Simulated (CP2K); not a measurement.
**GaAlSiH6O (SMILES [AlH2][O][GaH][SiH3]) at GFN0-xTB**

What is the energy difference between two shapes of GaAlSiH6O at GFN0-xTB? 

Program for the calculation: CP2K 2026.2.

3 further runs of the same task are left out: 3 set aside as unsound or not needed.

## Step 1: The structure to begin with

The species is GaAlSiH6O (10 atoms), meant as a singlet with charge 0. As SMILES, `[AlH2][O][GaH][SiH3]`. Geometry: a GFN2-xTB relaxation, a rough one for these elements and not checked as a minimum. This is one conformer, not always the lowest.

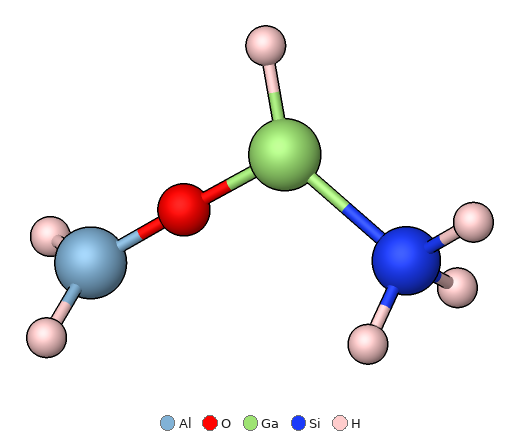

Viewed from a chosen angle; aluminium light blue, oxygen red, gallium green, silicon blue, hydrogen pink.

## Step 2: Energy and forces at GFN0-xTB

molecule.xyz reads:

```xyz
10

Al    -0.804900     1.825240    -1.866020
O      0.140380     0.708590    -1.065510
Ga     1.157500    -0.468870    -0.145590
Si     0.034340    -1.388180     1.779460
H     -1.121230     1.635530    -3.357990
H     -1.338620     3.036010    -1.082490
H      2.590720    -0.592020    -0.886090
H     -0.900050    -2.467320     1.402540
H      0.976930    -1.957290     2.759540
H     -0.735070    -0.331690     2.462150
```

run.inp reads:

```
&global
  project run
  run_type ENERGY_FORCE
  print_level MEDIUM
&end global

&force_eval
  method Quickstep
  &dft
    ! Quickstep
    &qs
      method XTB
      eps_default 1.0E-10
      &xtb
        gfn_type 0
        check_atomic_charges F
      &end xtb
    &end qs
    ! isolated system
    &poisson
      periodic NONE
      poisson_solver ANALYTIC
    &end poisson
    &scf
      scf_guess ATOMIC
      eps_scf 1.0E-06
      max_scf 150
      added_mos 4
      &diagonalization
        algorithm STANDARD
      &end diagonalization
      &mixing
        method DIRECT_P_MIXING
        alpha 0.4
      &end mixing
      &smear ON
        method FERMI_DIRAC
        electronic_temperature [K] 300
      &end smear
    &end scf
    &print
      &moments
        periodic F
        reference COM
        max_moment 1
      &end moments
      &mo ON
        energies T
        occupation_numbers T
        ndigits 6
        &each
          qs_scf 0
        &end each
        add_last NUMERIC
      &end mo
      &hirshfeld OFF
      &end hirshfeld
    &end print
  &end dft
  &subsys
    &cell
      abc 15.9 17.5 18.1
      periodic NONE
    &end cell
    &topology
      coord_file_name molecule.xyz
      coord_file_format XYZ
      &center_coordinates
      &end center_coordinates
    &end topology
  &end subsys
  &print
    &forces ON
    &end forces
  &end print
&end force_eval
```

Run with:

```console
$ OMP_NUM_THREADS=1 cp2k.psmp -i run.inp -o run.out
```

Output:

```text
CP2K| version string:                                       CP2K version 2026.2
 CP2K| Input file name                                                   run.inp

 GLOBAL| Basis set file name                                           BASIS_SET
 GLOBAL| Potential file name                                           POTENTIAL
 GLOBAL| Coordinate file name                                       molecule.xyz
 GLOBAL| Method name                                                        CP2K
 GLOBAL| Project name                                                        run
 GLOBAL| Run type                                                   ENERGY_FORCE
 GLOBAL| FFT library                                                       FFTW3
 GLOBAL| Diagonalization library                                       ScaLAPACK
 GLOBAL| Global print level                                               MEDIUM
 GLOBAL| Total number of message passing processes                             1
 GLOBAL| Number of threads for this process                                    1
 GLOBAL| CPU model name                                                  UNKNOWN

 CELL| Volume [angstrom^3]:                                          5036.325000
 CELL| Vector a [angstrom]:      15.900     0.000     0.000   |a| =    15.900000
 CELL| Vector b [angstrom]:       0.000    17.500     0.000   |b| =    17.500000
 CELL| Vector c [angstrom]:       0.000     0.000    18.100   |c| =    18.100000
 CELL| Angle (b,c), alpha [degree]:                                    90.000000
 CELL| Angle (a,c), beta  [degree]:                                    90.000000
 CELL| Angle (a,b), gamma [degree]:                                    90.000000
 CELL| Numerically orthorhombic:                                             YES
 CELL| Periodicity                                                          NONE

 GENERATE|  Preliminary Number of Bonds generated:                             0
 GENERATE|  Achieved consistency in connectivity generation.

 xTB| Parameter file                                             xTB0_parameters
 xTB| Basis expansion STO-NG                                                   6
 xTB| Basis expansion STO-NG for Hydrogen                                      4
 xTB| Repulsive pair potential accuracy                               0.1000E-09
 xTB| Repulsive enhancement factor                                     -0.090000
 xTB| Halogen interaction potential                                            T
 xTB| Halogen interaction potential cutoff radius                         20.000
 xTB| Nonbonded interactions                                                   F
 xTB| vdW potential type:                                                  DFTD4
 xTB| D4 Dispersion: Parameter                                         dftd3.dat
 xTB| Huckel constants ks kp kd                        2.000     2.487     2.270
 xTB| Huckel constants ksp k2sh                                  2.243     1.124
 xTB| Mataga-Nishimoto exponent                                            2.000
 xTB| Repulsion potential exponent                                         1.500
 xTB| Coordination number scaling kcn(s) kcn(p) kc     0.006    -0.003    -0.005
 xTB| Electronegativity scaling                                            0.000
 xTB| Halogen potential scaling kxr kx2                          1.300     0.440
 xTB| SCC mixer:                                                       NONE
 xTB| tblite accuracy:                                                 1.000E+00
 xTB| tblite SCC mixer damping:                                            0.400
 xTB| tblite SCC mixer iterations:                                           250
 xTB| tblite SCC mixer memory:                                               250
 xTB| tblite SCC mixer solver:                                         GVD
 xTB| tblite SCC mixer omega0:                                         1.000E-02
 xTB| tblite SCC mixer min weight:                                     1.000E+00
 xTB| tblite SCC mixer max weight:                                     1.000E+05
 xTB| tblite SCC mixer weight factor:                                  1.000E-02

 vdW POTENTIAL|                                                   Pair Potential
 vdW POTENTIAL|          DFT-D4(Version 4.0)
 vdW POTENTIAL|          see
 vdW POTENTIAL|          E. Caldeweyher et al, PCCP 22: 8499 (2020)
 vdW POTENTIAL|          E. Caldeweyher et al, JCP 150: 154122 (2019)
 vdW POTENTIAL|          E. Caldeweyher et al, JCP 147: 034112 (2017)

 ATOMIC KIND INFORMATION

  1. Atomic kind: Al                                    Number of atoms:       1

     Orbital Basis Set                                          Aluminium_STO-6G

       Number of orbital shell sets:                                           3
       Number of orbital shells:                                               3
       Number of primitive Cartesian functions:                               18
       Number of Cartesian basis functions:                                   10
       Number of spherical basis functions:                                    9
       Norm type:                                                              2

     AE Potential information for                                      Aluminium
       Gaussian exponent of the core charge distribution:               1.436369
       Electronic configuration (s p d ...):                       2   1   0   0

  2. Atomic kind: O                                     Number of atoms:       1

     Orbital Basis Set                                             Oxygen_STO-6G

       Number of orbital shell sets:                                           2
       Number of orbital shells:                                               2
       Number of primitive Cartesian functions:                               12
       Number of Cartesian basis functions:                                    4
       Number of spherical basis functions:                                    4
       Norm type:                                                              2

     AE Potential information for                                         Oxygen
       Gaussian exponent of the core charge distribution:               3.753049
       Electronic configuration (s p d ...):                       2   4   0   0

  3. Atomic kind: Ga                                    Number of atoms:       1

     Orbital Basis Set                                            Gallium_STO-6G

       Number of orbital shell sets:                                           3
       Number of orbital shells:                                               3
       Number of primitive Cartesian functions:                               18
       Number of Cartesian basis functions:                                   10
       Number of spherical basis functions:                                    9
       Norm type:                                                              2

     AE Potential information for                                        Gallium
       Gaussian exponent of the core charge distribution:               1.259763
       Electronic configuration (s p d ...):                       2   1   0   0

  4. Atomic kind: Si                                    Number of atoms:       1

     Orbital Basis Set                                            Silicon_STO-6G

       Number of orbital shell sets:                                           3
       Number of orbital shells:                                               3
       Number of primitive Cartesian functions:                               18
       Number of Cartesian basis functions:                                   10
       Number of spherical basis functions:                                    9
       Norm type:                                                              2

     AE Potential information for                                        Silicon
       Gaussian exponent of the core charge distribution:               1.623245
       Electronic configuration (s p d ...):                       2   2   0   0

  5. Atomic kind: H                                     Number of atoms:       6

     Orbital Basis Set                                           Hydrogen_STO-4G

       Number of orbital shell sets:                                           2
       Number of orbital shells:                                               2
       Number of primitive Cartesian functions:                               16
       Number of Cartesian basis functions:                                    2
       Number of spherical basis functions:                                    2
       Norm type:                                                              2

     AE Potential information for                                       Hydrogen
       Gaussian exponent of the core charge distribution:              12.500000
       Electronic configuration (s p d ...):                       1   0   0   0

 MOLECULE KIND INFORMATION

 All atoms are their own molecule, skipping detailed information

 TOTAL NUMBERS AND MAXIMUM NUMBERS

  Total number of            - Atomic kinds:                                   5
                             - Atoms:                                         10
                             - Shell sets:                                    23
                             - Shells:                                        23
                             - Primitive Cartesian functions:                162
                             - Cartesian basis functions:                     46
                             - Spherical basis functions:                     43

  Maximum angular momentum of the orbital basis functions:                     2

 MODULE QUICKSTEP: ATOMIC COORDINATES IN ANGSTROM

   Atom Kind Element         X             Y             Z       Z(eff)     Mass
      1    1 Al   13      6.519050     10.290895      7.483205   3.0000  26.9815
      2    2 O     8      7.464330      9.174245      8.283715   6.0000  15.9994
      3    3 Ga   31      8.481450      7.996785      9.203635   3.0000  69.7230
[... 6 lines of this table left out ...]
     10    5 H     1      6.588880      8.133965     11.811375   1.0000   1.0079

                        added MOs                                         4    0
                        --------------------------------------------------------
                        Smear method:                                FERMI_DIRAC
                        Electronic temperature [K]:                        300.0
                        Electronic temperature [a.u.]:                  9.50E-04
                        Accuracy threshold:                             1.00E-10
                        --------------------------------------------------------
                        No outer SCF

 PW_GRID| Information for grid number                                          1
 PW_GRID| Cutoff [a.u.]                                                      1.0
 PW_GRID| spherical cutoff:                                                   NO
 PW_GRID|   Bounds   1             -7       7                Points:          15
 PW_GRID|   Bounds   2             -7       7                Points:          15
 PW_GRID|   Bounds   3             -7       7                Points:          15
 PW_GRID| Volume element (a.u.^3)   10.07         Volume (a.u.^3)     33986.8062
 PW_GRID| Grid span                                                    FULLSPACE

 POISSON| Solver                                                        ANALYTIC
 POISSON| Periodicity                                                       NONE

 EEQ| Molecular solver time[s]                                             0.000

 Extrapolation method: initial_guess

 Number of electrons:                                                         22
 Number of occupied orbitals:                                                 11
 Number of molecular orbitals:                                                15

 Number of orbital functions:                                                 43
 Number of independent orbital functions:                                     43

 MO| EIGENVALUES AND OCCUPATION NUMBERS
 MO|
 MO|  Index      Eigenvalue [a.u.]        Eigenvalue [eV]             Occupation
 MO|      1              -0.662372             -18.024051               2.000000
 MO|      2              -0.623506             -16.966464               2.000000
 MO|      3              -0.524552             -14.273791               2.000000
[... 11 lines of this table left out ...]
 MO|     15              -0.232979              -6.339675               0.000000
 MO| Sum:                                                              22.000000
 MO| E(Fermi):           -0.285459 a.u.         -7.767739 eV
 MO| Band gap:            0.125062 a.u.          3.403120 eV

 Diagonalization                       Time:      0.00            -11.0531088245
  Core Hamiltonian energy:                                    -11.00381374340792
  Repulsive potential energy:                                   0.06032759169007
  SRB Correction energy:                                        0.00000000000000
  Charge equilibration energy:                                 -0.10674674710068
  Dispersion energy:                                           -0.00287592564823
  Electronic entropic energy:                                  -0.00000000000000
  Fermi energy:                                                -0.28545915099822

  Total energy:                                               -11.05310882446678

 MULLIKEN POPULATION ANALYSIS

  # Atom   Element   Kind        Atomic population                    Net charge
       1     Al         1                 2.109962                      0.890038
       2     O          2                 6.903763                     -0.903763
       3     Ga         3                 2.088285                      0.911715
[... 6 lines of this table left out ...]
      10     H          5                 1.249183                     -0.249183
 # Total charge                          22.000000                     -0.000000

 TB_DIPOLE| Dipole type                                             non-periodic
 TB_DIPOLE| Ref. Point [Bohr]      14.63387138      15.84621636      17.32950006
 TB_DIPOLE| Moment [a.u.]           0.28561469      -1.18233275       1.35570600
 TB_DIPOLE| Moment [Debye]          0.72596005      -3.00518980       3.44586061
 TB_DIPOLE| Derivative [a.u.]       0.00000000       0.00000000       0.00000000

 MO| EIGENVALUES AND OCCUPATION NUMBERS
 MO|
 MO|  Index      Eigenvalue [a.u.]        Eigenvalue [eV]             Occupation
 MO|      1              -0.662372             -18.024051               2.000000
 MO|      2              -0.623506             -16.966464               2.000000
 MO|      3              -0.524552             -14.273791               2.000000
[... 11 lines of this table left out ...]
 MO|     15              -0.232979              -6.339675               0.000000
 MO| Sum:                                                              22.000000
 MO| E(Fermi):           -0.285459 a.u.         -7.767739 eV
 MO| Band gap:            0.125062 a.u.          3.403120 eV

 EEQ| Molecular solver time[s]                                             0.000
 EEQ| Molecular solver time[s]                                             0.000

 ENERGY| Total FORCE_EVAL ( QS ) energy [hartree]            -11.053108824466776

 FORCES| Atomic forces [hartree/bohr]
 FORCES|   Atom     x               y               z               |f|
 FORCES|      1  6.58376747E-03 -7.76926218E-03  5.90697449E-03   1.17728406E-02
 FORCES|      2 -1.06794761E-02  1.57090798E-02 -1.39248398E-02   2.35526551E-02
 FORCES|      3 -4.46168280E-03 -1.68536065E-02  2.48391514E-02   3.03468962E-02
[... 7 lines of this table left out ...]
 FORCES| Sum    -2.97071395E-17  6.93889390E-18  1.01915004E-16
 FORCES| Total atomic force                                       1.06382943E-16

 MEMORY| Estimated peak process memory [MiB]                                 141

 -------------------------------------------------------------------------------
 ----                             MULTIGRID INFO                            ----
 -------------------------------------------------------------------------------
 total grid count     :          6806              cutoff [a.u.]            1.00

 -------------------------------------------------------------------------------
 -                                                                             -
 -                                T I M I N G                                  -
 -                                                                             -
 -------------------------------------------------------------------------------
 SUBROUTINE                       CALLS  ASD         SELF TIME        TOTAL TIME
                                MAXIMUM       AVERAGE  MAXIMUM  AVERAGE  MAXIMUM
 CP2K                                 1  1.0    0.002    0.002    0.020    0.020
 qs_init_subsys                       1  2.0    0.003    0.003    0.009    0.009
 qs_forces                            1  2.0    0.000    0.000    0.007    0.007
 qs_energies                          1  3.0    0.000    0.000    0.005    0.005
 parser_read_line                  1443  3.0    0.000    0.000    0.004    0.004
 parser_read_line_low                 6  4.5    0.004    0.004    0.004    0.004
 build_gfn0_xtb_matrices              2  4.0    0.003    0.003    0.003    0.003
 qs_energies_init_hamiltonians        1  4.0    0.000    0.000    0.002    0.002
 cp_dbcsr_plus_fm_fm_t                3  7.0    0.000    0.000    0.002    0.002
 qs_env_setup                         1  3.0    0.000    0.000    0.002    0.002
 qs_env_rebuild_pw_env                3  3.7    0.000    0.000    0.002    0.002
 pw_env_rebuild                       1  5.0    0.000    0.000    0.001    0.001
 init_scf_run                         1  4.0    0.000    0.000    0.001    0.001
 topology_control                     1  2.0    0.000    0.000    0.001    0.001
 dbcsr_multiply_generic               3  8.0    0.000    0.000    0.001    0.001
 -------------------------------------------------------------------------------

 -------------------------------------------------------------------------------
```

It took 0.2 s on 1 thread of Arm Neoverse V2, shared host.

[end of part 1 of 2]
